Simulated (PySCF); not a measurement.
# B2O3 (boron oxide) at CAM-B3LYP/6-31G(d) (spherical functions)

Aim: the vertical ionisation energy of B2O3 (boron oxide) at CAM-B3LYP/6-31G* (spherical functions), from 2 runs. The job is set up through a Python script.

The results are computed with PySCF 2.14.0.

## Step 1: The system as given

The species is B2O3 (5 atoms), meant as a singlet with charge 0. SMILES: `O=BOB=O`. The shape is that of a GFN2-xTB optimisation.

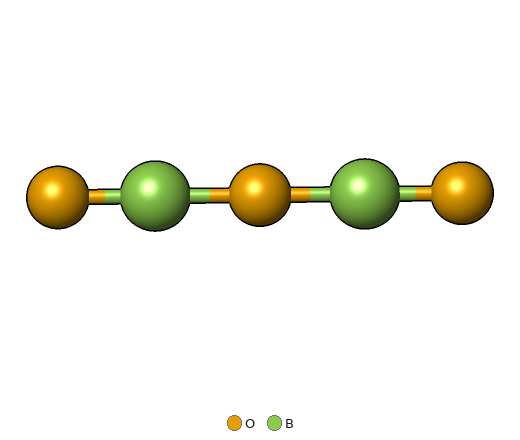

The structure, seen from a chosen angle (oxygen amber, boron green).

## Step 2: A single-point energy at CAM-B3LYP/6-31G(d) (spherical functions)

File input.py:

```python
from pyscf import gto, dft

molecule = gto.M(
    atom='''
O     -0.951530     0.213240    -2.280750
B     -0.493950     0.113000    -1.181890
O     -0.000100     0.000590     0.000160
B      0.493420    -0.108740     1.182470
O      0.952160    -0.218090     2.280010
''',
    verbose=3,
    max_memory=1860,
    basis='6-31g*',
    charge=0,
)

myscf = dft.RKS(molecule, xc='cam-b3lyp')
myscf.conv_tol = 1e-10
myscf.grids.level = 2
myscf.kernel()
if not myscf.converged:
    myscf = myscf.newton().run(myscf.mo_coeff, myscf.mo_occ)

e_final = myscf.e_tot
print('Final energy', e_final)
```

On the command line:

```sh
$ OMP_NUM_THREADS=1 python input.py
```

The log of the run:

```text
converged SCF energy = -275.423113582246
Final energy -275.4231135822462
```

It took 8.1 s on 1 thread of Arm Neoverse V1, shared host; peak memory 0.28 GiB.

## Step 3: The doublet cation

File job.py:

```python
from pyscf import gto, dft

mol = gto.Mole()
mol.atom = '''
O       -0.951530       0.213240      -2.280750
B       -0.493950       0.113000      -1.181890
O       -0.000100       0.000590       0.000160
B        0.493420      -0.108740       1.182470
O        0.952160      -0.218090       2.280010
'''
mol.basis = '6-31g*'
mol.charge = 1
mol.max_memory = 1860
mol.verbose = 3
mol.spin = 1
mol.build()

mf = dft.UKS(mol, xc='cam-b3lyp')
mf.grids.level = 2
mf.conv_tol = 1e-10
mf.kernel()
if not mf.converged:
    mf = mf.newton().run(mf.mo_coeff, mf.mo_occ)

e_tot = mf.e_tot
print(f'total energy: {e_tot:.8f} hartree')
```

On the command line:

```sh
$ OMP_NUM_THREADS=1 python job.py
```

The log of the run:

```text
converged SCF energy = -274.961816828035  <S^2> = 0.78579634  2S+1 = 2.0354816
total energy: -274.96181683 hartree
```

It took 12 s on 1 thread of Arm Neoverse V1, shared host; peak memory 0.3 GiB.

## Step 4: What came out

At CAM-B3LYP/6-31G* (spherical functions):

| quantity | value |
| --- | --- |
| singlet B2O3: total energy | -275.42311 Eh |
| singlet B2O3: dipole moment | 0.03 D |
| singlet B2O3: HOMO energy | -11.21 eV |
| singlet B2O3: LUMO energy | 1.35 eV |
| singlet B2O3: HOMO–LUMO gap | 12.57 eV |
| doublet cation: total energy | -274.96182 Eh |
| doublet cation: HOMO energy (highest over α and β) | -17.32 eV |
| doublet cation: LUMO energy (lowest over α and β) | -13.89 eV |
| doublet cation: ⟨S²⟩ | 0.786 |
| vertical ionisation energy (to the doublet cation) | 12.553 eV |

What this shows: The vertical ionisation energy comes to 12.55 eV (289 kcal/mol). −ε(HOMO) before ionisation, 11.21 eV, is 1.34 eV below this ionisation energy.
